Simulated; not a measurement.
# 1T-CaBr2 monolayer in a perpendicular field, part 4 of 4

What dipole does a perpendicular field induce in the 1T-CaBr2 monolayer, and does the gap follow? A positive field points along +c.

Plane-wave DFT, PBEsol-D3(BJ), built-in PAW (the session's first sound run).

So far. Step 20 (Same geometry, cutoff 500 eV, functional r2SCAN (run 2)): The dipole is -0.0345 e·Å. Step 21 (Response at this level): The induced dipole is that of a conductor 4.22 Å thick.

## 22. Same geometry, cutoff 420 eV, functional HSE06

This step: plane-wave DFT, HSE06, built-in PAW.

The geometry is kept and the functional is HSE06; other changes against the main runs: SCF threshold 1.0e-10 → 1.0e-09 eV, k-mesh 12×12×1 → 6×6×1 and no dispersion term, which doesn't act on the electrons.

Contents of input.yaml:

```yaml
crystal:
  lattice:
    - [4.1359349357, 0.0, 0.0]
    - [-2.0679674679, 3.5818247227, 0.0]
    - [0.0, 0.0, 21.154671436]
  atoms:
    - { symbol: Br, position: [0.6666666667, 0.3333333333, 0.4254379477] }
    - { symbol: Ca, position: [0.0, 0.0, 0.5] }
    - { symbol: Br, position: [0.3333333333, 0.6666666667, 0.5745620523] }
kpoints:
  mp_grid: { grid: [6, 6, 1] }
hamiltonian:
  xc: hse06
scf:
  occupations: { method: fermi_dirac, width: 0.02585 }
  convergence: { dr2_threshold: 1.0e-09 }
efield:
  axis: 3
  dipole_correction: true
  ramp_position: 0.948
  ramp_width: 0.104
  amplitude: 0.1
output:
  write_potential: true
  write_density: true
  volumetric_format: npy
```

Command:

```sh
$ dft run input.yaml --threads 4 --pin off --max-ram 6144MiB --backend cpu --events-out ev --progress --plain --runs-dir out
```

Numbers of over 12 decimals in the logs are rounded to 6 here.

What it wrote:

```text
[...]
Crystal: 3 atoms, lattice volume = 313.389 Å³
Basis set: ecut = 420 eV, 6023 PW (Γ)
Bands: 16, of which v1, the nominal top of the filled ones, is band 12 counted from 1 (11 counted from 0)
Symmetry: 6 space group operations
k-points: 7 of 36 (time reversal used)
[...]
k-point 0: bands = [... 8 lower, -6.2439, -5.7437, -5.4649, -5.4649, 1.1885, 1.9032]
  k-point 1: bands = [... 8 lower, -6.2494, -6.0222, -5.6242, -5.5933, 1.4688, 1.9552]
  k-point 2: bands = [... 8 lower, -6.4710, -6.2479, -5.9286, -5.7688, 1.0125, 2.5943]
  k-point 6: bands = [... 8 lower, -7.0813, -6.4081, -6.1744, -6.1148, 2.2480, 2.3547]
  guard bands above this table: 2 of the run's 16 bands. The solve was not asked for them (output.publish_guard_bands: true or output.eigenvalues: true publishes all)
[key lines of the parts left out:]
Free energy (F): -7394.216169 eV
Fermi energy:    -2.330267 eV
Dipole field:    D = 0.019841 V/Å  (p = 0.034363 e·Å, saw-weighted, corrected)
```

Wall time 34 s (4 threads of Intel Xeon Platinum 8259CL at 2.50GHz (Skylake/Cascade Lake), shared host); peak memory 3.4 GiB; 2.1 min of CPU time.

The dipole is 0.0344 e·Å.

## 23. Same geometry, cutoff 420 eV, functional HSE06 (run 2)

The same run in the opposite field.

Changes to input.yaml since step 22:

```diff
@@ -21,3 +21,3 @@
   ramp_width: 0.104
-  amplitude: 0.1
+  amplitude: -0.1
 output:
```

What it wrote:

```text
[...]
Crystal: 3 atoms, lattice volume = 313.389 Å³
Basis set: ecut = 420 eV, 6023 PW (Γ)
Bands: 16, of which v1, the nominal top of the filled ones, is band 12 counted from 1 (11 counted from 0)
Symmetry: 6 space group operations
k-points: 7 of 36 (time reversal used)
[...]
--- Band table (eV; the first three rows and the last of 7) ---
  k-point 0: bands = [... 8 lower, -6.2439, -5.7437, -5.4649, -5.4649, 1.1885, 1.9032]
  k-point 1: bands = [... 8 lower, -6.2494, -6.0222, -5.6242, -5.5933, 1.4688, 1.9552]
  k-point 2: bands = [... 8 lower, -6.4710, -6.2479, -5.9286, -5.7688, 1.0125, 2.5943]
  k-point 6: bands = [... 8 lower, -7.0813, -6.4081, -6.1744, -6.1148, 2.2480, 2.3547]
[...]
[key lines of the parts left out:]
Free energy (F): -7394.216169 eV
Fermi energy:    -2.330267 eV
Dipole field:    D = -0.019841 V/Å  (p = -0.034363 e·Å, saw-weighted, corrected)
```

Run time: 35 s. Hardware: 4 threads; peak memory 3.4 GiB; 2.2 min of CPU time.

The dipole is -0.0344 e·Å.

## 24. Comparing the runs

Times are for 4 threads of Intel Xeon Platinum 8259CL at 2.50GHz (Skylake/Cascade Lake), shared host. Results by setting:

```
no.  functional     field  dipole along the normal (e·Å)   time  memory (GiB)
  1         lda   0.1 V/Å                        0.03550  1.6 s          0.48
  2         lda  -0.1 V/Å                       -0.03550  1.6 s          0.48
  3         pbe   0.1 V/Å                        0.03534  1.7 s          0.49
  4         pbe  -0.1 V/Å                       -0.03534  1.6 s          0.49
  5      r2scan   0.1 V/Å                        0.03452  4.6 s           1.0
  6      r2scan  -0.1 V/Å                       -0.03452  4.6 s           1.0
  7       hse06   0.1 V/Å                        0.03436   34 s           3.4
  8       hse06  -0.1 V/Å                       -0.03436   35 s           3.4
```

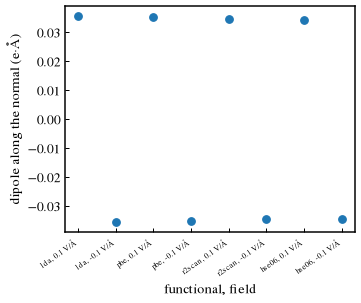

The series as plots.

## 25. Response at this level

This step: plane-wave DFT, HSE06, built-in PAW; response to a field along the normal, atoms held.

The induced dipole is that of a conductor 4.20 Å thick.

## 26. Varying the input: scf.convergence.dr2_threshold = 1e-08 and basis.xc_grid = 4

This step: plane-wave DFT, PBEsol-D3(BJ), built-in PAW.

A run with a changed input: it repeats the earlier run at 0.05 V/Å with scf.convergence.dr2_threshold from 1e-10 to 1e-08 and basis.xc_grid to 4.

input.yaml, the sections that differ from step 23:

```yaml
kpoints:
  mp_grid: { grid: [12, 12, 1] }
  band_path:
    path: [[0, 0, 0], [0.5, 0, 0], [0.33333333, 0.33333333, 0], [0, 0, 0]]
    npoints: 16
hamiltonian:
  xc: pbesol
  dispersion: d3bj
scf:
  occupations: { method: fermi_dirac, width: 0.02585 }
  convergence: { dr2_threshold: 1.0e-08 }
efield:
  axis: 3
  dipole_correction: true
  ramp_position: 0.97
  ramp_width: 0.06
  amplitude: 0.05
basis:
  xc_grid: 4
# crystal, output: as in step 23
```

What it wrote:

```text
[...]
Crystal: 3 atoms, lattice volume = 313.389 Å³
Basis set: ecut = 420 eV, 6023 PW (Γ), exchange–correlation on 120×120×576 points (64 copies of the dense FFT grid, shifted against one another)
Bands: 16, of which v1, the nominal top of the filled ones, is band 12 counted from 1 (11 counted from 0)
Symmetry: 6 space group operations
k-points: 19 of 144 (time reversal used)
[...]
SCF iter   9: F=-7273.257740 eV  HF=-7273.257740 eV  |F-HF|=1.79e-9  |Δ(HF+E_count)|=   1.11e-7  Δρ=9.98e-7  dr2=5.12e-9  ethr=4.17e-11  p=0.018 e·Å  D=1.02e-2 V/Å  ΔV_dip=-0.22 eV  dr2_dipole=9.96e-10  V_vac-E_F(+/−)=5.50/4.75 eV  ⟨swp⟩=3.3  Hψ=1189  notcnv=0
SCF 1 converged in 9 iterations: F = -7273.257740 eV  dr2 = 5.12e-9
[...]
SCF converged after 9 iterations
Free energy (F): -7273.257740 eV
[...]
Internal energy: -7273.257740 eV  (E = F + TS)
E sigma→0 (E₀):  -7273.257740 eV
Fermi energy:    -2.238988 eV
Dipole field:    D = 0.010242 V/Å  (p = 0.017739 e·Å, saw-weighted, corrected)
Work function:   not extracted (applied field tilts the vacuum); planar V_es + V_field profile in the machine report
[...]
--- Band table (eV; the first three rows and the last of 19) ---
  k-point 0: bands = [... 8 lower, -5.4011, -4.9230, -4.6459, -4.6459, 0.7076, 1.0864, 1.0864, 1.4333]
  k-point 1: bands = [... 8 lower, -5.4008, -4.8449, -4.8109, -4.6886, 0.8800, 1.0490, 1.1688, 1.4489]
  k-point 2: bands = [... 8 lower, -5.3997, -5.1937, -4.8010, -4.7720, 0.7578, 1.3901, 1.4952, 1.5300]
  k-point 18: bands = [... 8 lower, -6.1886, -5.5314, -5.3120, -5.2844, 1.4400, 1.5511, 1.5521, 2.7830]
```

The job ended after 6 s (4 threads; peak memory 0.79 GiB; 23 s of CPU time).

Numbers from this step:

```
gap on the k-mesh                  : 4.819 eV
dipole along the normal            : 0.01774 e·Å
gap along the path                 : 4.819 eV
smallest direct gap along the path : 5.289 eV
gap, the smaller of path and mesh  : 4.819 eV
```

Electronic bands along the path, in eV, zero at the Fermi level of the run, which the smearing sets inside the gap:

| point | band 9 | band 10 | band 11 | band 12 | band 13 | band 14 | band 15 | band 16 |
| --- | --- | --- | --- | --- | --- | --- | --- | --- |
| Γ | -3.16 | -2.68 | -2.41 | -2.41 | 2.95 | 3.33 | 3.33 | 3.67 |
| M | -3.12 | -3.09 | -3.03 | -3.01 | 2.41 | 4.42 | 4.54 | 4.84 |
| K | -3.95 | -3.29 | -3.07 | -3.05 | 3.68 | 3.79 | 3.79 | 5.02 |
| Γ | -3.16 | -2.68 | -2.41 | -2.41 | 2.95 | 3.33 | 3.33 | 3.67 |

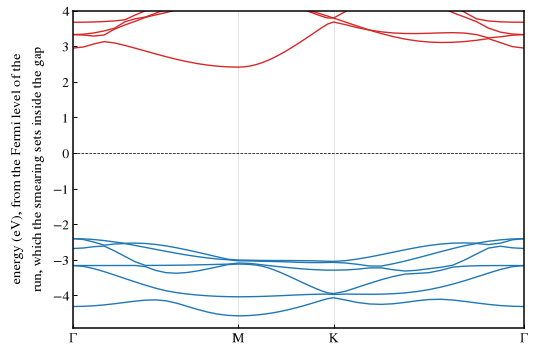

Electronic bands along the path; lines of filled and empty bands in two colours.

```csv
quantity,this run,earlier run,difference
dipole along the normal (e·Å),0.01774,0.01770,4.0e-5
gap along the path (eV),4.819,4.819,-4.7e-5
smallest direct gap along the path (eV),5.289,5.289,-3.9e-5
gap on the k-mesh (eV),4.819,4.819,-4.8e-5
```

Nothing in the table moves by 0.01 in its unit (for the dipole 0.5 % and 5e-5 e·Å). The run took 9 SCF cycles against 10.

On this path the gap is indirect, 4.82 eV, with the valence top at Γ and the conduction bottom at M. The least direct gap is 5.29 eV.

## 27. The same run with other settings: scf.occupations.width = 0.15

Another changed input: it repeats the earlier run at 0.05 V/Å with scf.occupations.width from 0.02585 to 0.15.

Changes to input.yaml since step 26:

```diff
@@ -18,4 +18,4 @@
 scf:
-  occupations: { method: fermi_dirac, width: 0.02585 }
-  convergence: { dr2_threshold: 1.0e-08 }
+  occupations: { method: fermi_dirac, width: 0.15 }
+  convergence: { dr2_threshold: 1.0e-10 }
 efield:
@@ -30,3 +30 @@
   volumetric_format: npy
-basis:
-  xc_grid: 4
```

What it wrote:

```text
band count auto-derived: 17 (N_el = 24.0; filled up to band 12; 16 by the electrons, moments and atoms)
[...]
Crystal: 3 atoms, lattice volume = 313.389 Å³
Basis set: ecut = 420 eV, 6023 PW (Γ)
Bands: 17, of which v1, the nominal top of the filled ones, is band 12 counted from 1 (11 counted from 0)
Symmetry: 6 space group operations
k-points: 19 of 144 (time reversal used)
[...]
SCF iter  10: F=-7273.257822 eV  HF=-7273.257822 eV  |F-HF|=4.00e-11  |Δ(HF+E_count)|=   1.96e-9  Δρ=1.61e-7  dr2=8.25e-11  ethr=1.00e-12  p=0.018 e·Å  D=1.02e-2 V/Å  ΔV_dip=-0.22 eV  dr2_dipole=7.20e-12  V_vac-E_F(+/−)=5.44/4.69 eV  ⟨swp⟩=3.1  Hψ=1245  notcnv=0
SCF 1 converged in 10 iterations: F = -7273.257822 eV  dr2 = 8.25e-11
[...]
SCF converged after 10 iterations
Free energy (F): -7273.257822 eV
[...]
Internal energy: -7273.257822 eV  (E = F + TS)
E sigma→0 (E₀):  -7273.257822 eV
Entropy (-TS):   -0.000000 eV (-0.000 meV/atom)
Fermi energy:    -2.177802 eV
Dipole field:    D = 0.010219 V/Å  (p = 0.017698 e·Å, saw-weighted, corrected)
Work function:   not extracted (applied field tilts the vacuum); planar V_es + V_field profile in the machine report
[...]
--- Band table (eV; the first three rows and the last of 19) ---
  k-point 0: bands = [... 8 lower, -5.4011, -4.9230, -4.6459, -4.6459, 0.7078, 1.0864, 1.0864, 1.4333, ... 1 higher]
  k-point 1: bands = [... 8 lower, -5.4008, -4.8449, -4.8109, -4.6886, 0.8801, 1.0490, 1.1689, 1.4490, ... 1 higher]
  k-point 2: bands = [... 8 lower, -5.3997, -5.1937, -4.8010, -4.7720, 0.7578, 1.3901, 1.4953, 1.5302, ... 1 higher]
  k-point 18: bands = [... 8 lower, -6.1886, -5.5314, -5.3119, -5.2844, 1.4400, 1.5512, 1.5521, 2.7830, ... 1 higher]
```

It took 5.7 s on 4 threads; peak memory 0.55 GiB.

This step gave:

```
dipole along the normal : 0.01770 e·Å
```

The electronic bands at the labelled points (eV, zero at the Fermi level of the run, which the smearing sets inside the gap):

```csv
point,band 9,band 10,band 11,band 12,band 13,band 14,band 15,band 16
Γ,-3.22,-2.75,-2.47,-2.47,2.89,3.26,3.26,3.61
M,-3.18,-3.15,-3.09,-3.07,2.35,4.36,4.48,4.78
K,-4.01,-3.35,-3.13,-3.11,3.62,3.73,3.73,4.96
Γ,-3.22,-2.75,-2.47,-2.47,2.89,3.26,3.26,3.61
```

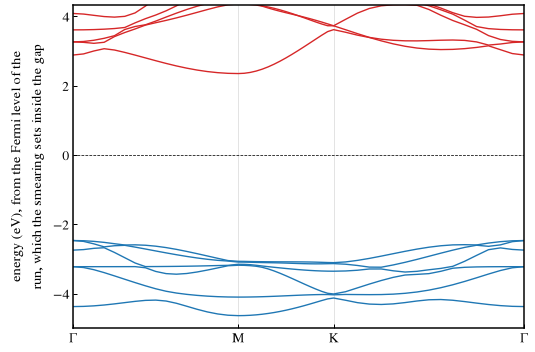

Electronic bands along the path; lines of filled and empty bands in two colours.

```csv
quantity,this run,earlier run,difference
dipole along the normal (e·Å),0.01770,0.01770,-7.9e-7
gap along the path (eV),4.819,4.819,1.0e-6
smallest direct gap along the path (eV),5.289,5.289,1.0e-6
```

Nothing in the table moves by 0.01 in its unit (for the dipole 0.5 % and 5e-5 e·Å).

## 28. Summary of results

| Quantity | Value |
| --- | --- |
| gap without field | 4.82 eV |
| ionisation energy, upper face | 7.55 eV |
| electron affinity, upper face | 2.73 eV |
| equivalent conductor thickness, atoms held | 4.32 Å |
| equivalent conductor thickness, atoms relaxed | 4.73 Å |
| equivalent conductor thickness, LDA | 4.34 Å |
| equivalent conductor thickness, PBE | 4.32 Å |
| equivalent conductor thickness, r2SCAN | 4.22 Å |
| equivalent conductor thickness, HSE06 | 4.20 Å |

The induced dipole equals that of a perfect conductor 4.32 Å thick, while the outer atoms lie 3.15 Å apart; an out-of-plane ε follows only once a thickness t is chosen, by 1 − 1/ε = 4.32 Å / t. The gap goes from 4.82 eV to 4.80 eV at 0.3 V/Å. Letting the atoms follow the field adds 0.41 Å to the equivalent conductor thickness: the ionic part of the response. Across the functionals the thickness runs from 4.20 to 4.34 Å; those runs use a coarser k-mesh, so they are to be compared with each other. Semilocal functionals give gaps that are too small, and excitons are not included. Spin-orbit coupling is left out. With this functional, D3(BJ) tends to leave the relaxed cell short of measured lattice constants, by some per cent.

[Logs are printed without paths, hosts, clocks, repeated set-up lines and the standing remarks that a program may print on its own settings, such as how far it seeks lower states.]

[Hosts, paths, dates, database ids (printed as entryN), source tags and the programs' standing remarks are cut or masked in the printed files.]

[Maps of the electrostatic potential energy from the program leave out the sawtooth potential of an applied field or a dipole correction, so their vacuum need not be flat; planar profiles and work functions include it.]
